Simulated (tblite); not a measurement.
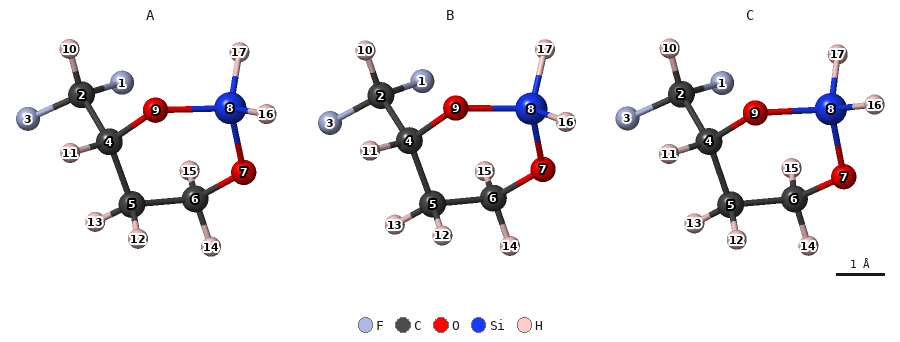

3 geometries from one relaxation of C4H8F2O2Si, in shuffled order. Style: ball-and-stick. Shown from a free direction.

These are results of GFN2-xTB geometry optimisation, gas phase (tblite), not measurements. 

### Put them in the order of the run, from the start to the converged end.

C, A, B. They are steps 0, 18, 73, at +4.29 kcal/mol, +0.38 kcal/mol relative to the last. After 73 geometry steps the energy has fallen by 4.29 kcal/mol. The atom that moves furthest after the best rigid fit is H16 (0.41 Å). Largest moves by element: H 0.41 Å, O 0.24 Å, F 0.13 Å, C 0.08 Å, Si 0.04 Å. Among the contacts that change: O7–Si8 1.663 → 1.625 Å, C4–O9 1.423 → 1.391 Å, Si8–O9 1.672 → 1.645 Å, Si8–H16 1.473 → 1.449 Å. Bond angles that change, for instance: H16–Si8–H17 111.6° → 117.8°, O9–Si8–H16 110.4° → 105.2°, C6–O7–Si8 117.4° → 122.2°. The run took 0.39 s on 1 thread of Arm Neoverse V2, with other jobs on the host.
